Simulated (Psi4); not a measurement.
**U-wB97X/cc-pVDZ (stability analysis check) run of Si2H5 (SMILES [SiH2][SiH3])**

What is the energy difference between two shapes of Si2H5 at U-wB97X/cc-pVDZ (stability analysis check)? 

Program for the calculation: Psi4 1.11.

1 further run of the same task is left out (it didn't finish).

## Step 1: The system as given

The species is Si2H5 (7 atoms), meant as a doublet with charge 0. As SMILES, `[SiH2][SiH3]`. Geometry: relaxed at PBE0-D4/def2-TZVP.

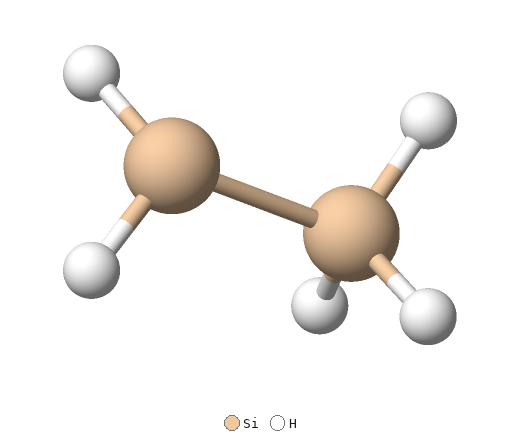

The structure, seen from a chosen angle (silicon light orange, hydrogen white).

## Step 2: A stability test at U-wB97X/cc-pVDZ (stability analysis check)

File h5si2.xyz:

```xyz
7
H5Si2
Si    -0.209600    -1.361200    -0.191100
Si     0.357900     0.889200    -0.062000
H     -0.002600    -2.123900     1.070300
H     -1.573600    -1.624600    -0.725600
H      0.210000     1.502800    -1.408000
H     -0.495800     1.643100     0.898600
H      1.774900     1.006800     0.372200
```

File h5si2.py:

```python
import psi4

psi4.set_memory(1600000000)
psi4.set_num_threads(1)
psi4.core.set_output_file('h5si2.out', False)

with open('h5si2.xyz') as f:
    atoms = ''.join(f.readlines()[2:])
mol = psi4.geometry('0 2\n' + atoms + 'symmetry c1')

psi4.set_options({
    'basis': 'cc-pVDZ',
    'reference': 'uks',
    'scf_type': 'direct',
    'stability_analysis': 'check',
})

result = psi4.energy('wb97x')
print(f'wb97x energy: {result:.10f} Eh')
```

Launch:

```
$ python h5si2.py
```

h5si2.out:

```text
[...]
  Running in c1 symmetry.
[...]
  Nuclear repulsion =   82.797384022765954
[...]
  Multiplicity = 2
[...]
  Nalpha       = 17
  Nbeta        = 16
[...]
    Number of basis functions: 61
[...]
   @DF-UKS iter   1:  -581.88637552951616   -6.04885e-01   2.20488e-03 DIIS/ADIIS
[...]
   @UKS iter  11:  -581.90798879997180   -1.16161e-08   2.10519e-07 DIIS
[...]
   @S^2 Observed:                7.531040895E-01
[...]
    Orbital Energies [Eh]
    ---------------------
    Alpha Occupied:
       1A    -66.140199     2A    -66.139291     3A     -5.390510
       4A     -5.389989     5A     -3.749651     6A     -3.745836
       7A     -3.745388     8A     -3.745307     9A     -3.745040
      10A     -3.744653    11A     -0.699724    12A     -0.622490
      13A     -0.472918    14A     -0.461065    15A     -0.443188
      16A     -0.406450    17A     -0.304894
    Alpha Virtual:
      18A      0.093805    19A      0.102034    20A      0.115542
      21A      0.140157    22A      0.157439    23A      0.162602
      24A      0.304280    25A      0.325597    26A      0.344854
[...]
  @UKS Final Energy:  -581.90798879997180
   => Energetics <=
    Nuclear Repulsion Energy =             82.7973840227659537
    One-Electron Energy =                -969.8609623175170782
    Two-Electron Energy =                 337.6983677883303017
    DFT Exchange-Correlation Energy =     -32.5427782935509811
    Empirical Dispersion Energy =           0.0000000000000000
    VV10 Nonlocal Energy =                  0.0000000000000000
    Total Energy =                       -581.9079887999718039
[...]
 Multipole Moments:
 ------------------------------------------------------------------------------------
     Multipole            Electronic (a.u.)      Nuclear  (a.u.)        Total (a.u.)
 ------------------------------------------------------------------------------------
 L = 1.  Multiply by 2.5417464519 to convert [e a0] to [Debye]
 Dipole X            :          0.3918280           -0.3934292           -0.0016012
 Dipole Y            :         -1.3293763            1.3612984            0.0319221
 Dipole Z            :         -0.7116308            0.7220243            0.0103935
 Magnitude           :                                                    0.0336097
[...]
```

The script printed:

```text
wb97x energy: -581.9079888000 Eh
```

Wall time 1.9 min (1 thread of Intel Xeon 6975P-C (Granite Rapids), shared host); peak memory 0.53 GiB.

## Step 3: The distorted shape at the same level

File h5si2.xyz:

```xyz
7
H5Si2
Si    -0.303213    -1.506345    -0.294467
Si     0.309502     0.934813    -0.044834
H      0.012546    -2.213032     1.071549
H     -1.516439    -1.603388    -0.896666
H      0.043896     1.548447    -1.464813
H     -0.461343     1.676488     0.938866
H      1.786243     1.039807     0.300056
```

File h5si2.py:

```python
import psi4

psi4.set_memory('1600 MB')
psi4.set_num_threads(1)
psi4.set_output_file('psi4.out', False)

with open('h5si2.xyz') as f:
    atoms = ''.join(f.readlines()[2:])
m = psi4.geometry('0 2\n' + atoms + 'symmetry c1')

options = {'reference': 'uks', 'scf_type': 'direct', 'stability_analysis': 'check'}
psi4.set_options(options)

E, wfn = psi4.energy('wb97x/cc-pVDZ', molecule=m, return_wfn=True)
print(f'total energy {E:.8f} hartree = {E * 27.211386:.5f} eV')
for k, v in sorted(psi4.core.scalar_variables().items()):
    print(f'{k:45s} {v:18.10f}')
```

Launch:

```
$ python h5si2.py
```

psi4.out:

```text
[...]
  Running in c1 symmetry.
[...]
  Nuclear repulsion =   78.647982720735953
[...]
  Multiplicity = 2
[...]
  Nalpha       = 17
  Nbeta        = 16
[...]
    Number of basis functions: 61
[...]
   @DF-UKS iter   1:  -581.86724729287380   -7.20126e-01   2.09578e-03 ADIIS/DIIS
[...]
   @UKS iter  11:  -581.88697834881862   -1.28002e-08   2.78859e-07 DIIS
[...]
   @S^2 Observed:                7.527786212E-01
[...]
    Orbital Energies [Eh]
    ---------------------
    Alpha Occupied:
       1A    -66.147375     2A    -66.147006     3A     -5.397027
       4A     -5.393771     5A     -3.755976     6A     -3.751765
       7A     -3.751244     8A     -3.749828     9A     -3.749319
      10A     -3.749243    11A     -0.685986    12A     -0.628901
      13A     -0.479711    14A     -0.457550    15A     -0.440900
      16A     -0.379215    17A     -0.306651
    Alpha Virtual:
      18A      0.079493    19A      0.102291    20A      0.110706
      21A      0.129045    22A      0.156802    23A      0.163149
      24A      0.308383    25A      0.328447    26A      0.344234
[...]
  @UKS Final Energy:  -581.88697834881862
   => Energetics <=
    Nuclear Repulsion Energy =             78.6479827207359534
    One-Electron Energy =                -961.4891608182826985
    Two-Electron Energy =                 333.4649278495547264
    DFT Exchange-Correlation Energy =     -32.5107281008265119
    Empirical Dispersion Energy =           0.0000000000000000
    VV10 Nonlocal Energy =                  0.0000000000000000
    Total Energy =                       -581.8869783488185021
[...]
 Multipole Moments:
 ------------------------------------------------------------------------------------
     Multipole            Electronic (a.u.)      Nuclear  (a.u.)        Total (a.u.)
 ------------------------------------------------------------------------------------
 L = 1.  Multiply by 2.5417464519 to convert [e a0] to [Debye]
 Dipole X            :         -0.0213010           -0.1295988           -0.1508997
 Dipole Y            :         -1.7153418            1.6130312           -0.1023106
 Dipole Z            :         -0.6406114            0.6850698            0.0444584
 Magnitude           :                                                    0.1876559
[...]
```

Standard output:

```text
total energy -581.88697835 hartree = -15833.95118 eV
CURRENT ENERGY                                   -581.8869783488
CURRENT REFERENCE ENERGY                         -581.8869783488
DD SOLVATION ENERGY                                 0.0000000000
DFT FUNCTIONAL TOTAL ENERGY                      -581.8869783488
DFT TOTAL ENERGY                                 -581.8869783488
DFT VV10 ENERGY                                     0.0000000000
DFT XC ENERGY                                     -32.5107281008
GRID ELECTRONS ALPHA                               16.9999977894
GRID ELECTRONS BETA                                15.9999986539
GRID ELECTRONS TOTAL                               32.9999964433
NUCLEAR REPULSION ENERGY                           78.6479827207
ONE-ELECTRON ENERGY                              -961.4891608183
PCM POLARIZATION ENERGY                             0.0000000000
PE ENERGY                                           0.0000000000
SCF ITERATION ENERGY                             -581.8869783488
SCF ITERATIONS                                     11.0000000000
SCF TOTAL ENERGY                                 -581.8869783488
TWO-ELECTRON ENERGY                               333.4649278496
XC GRID RADIAL POINTS                              75.0000000000
XC GRID SPHERICAL POINTS                          302.0000000000
XC GRID TOTAL POINTS                           151660.0000000000
```

Wall time 2.1 min (1 thread of Intel Xeon 6975P-C (Granite Rapids), shared host); peak memory 0.52 GiB.

## Step 4: What came out

Level: U-wB97X/cc-pVDZ (stability analysis check).

| quantity | value |
| --- | --- |
| first shape: total energy | -581.90799 Eh |
| first shape: dipole moment | 0.09 D |
| first shape: HOMO energy (highest over α and β) | -8.30 eV |
| first shape: LUMO energy (lowest over α and β) | -1.26 eV |
| first shape: ⟨S²⟩ | 0.753 |
| distorted shape: total energy | -581.88698 Eh |
| distorted shape: dipole moment | 0.48 D |
| distorted shape: HOMO energy (highest over α and β) | -8.34 eV |
| distorted shape: LUMO energy (lowest over α and β) | -1.29 eV |
| distorted shape: ⟨S²⟩ | 0.753 |
| energy change with the atoms displaced | 0.572 eV |

With the atoms displaced the energy rises by 0.57 eV (55.2 kJ/mol). The first shape isn't relaxed at this level, so the change isn't measured from a minimum.
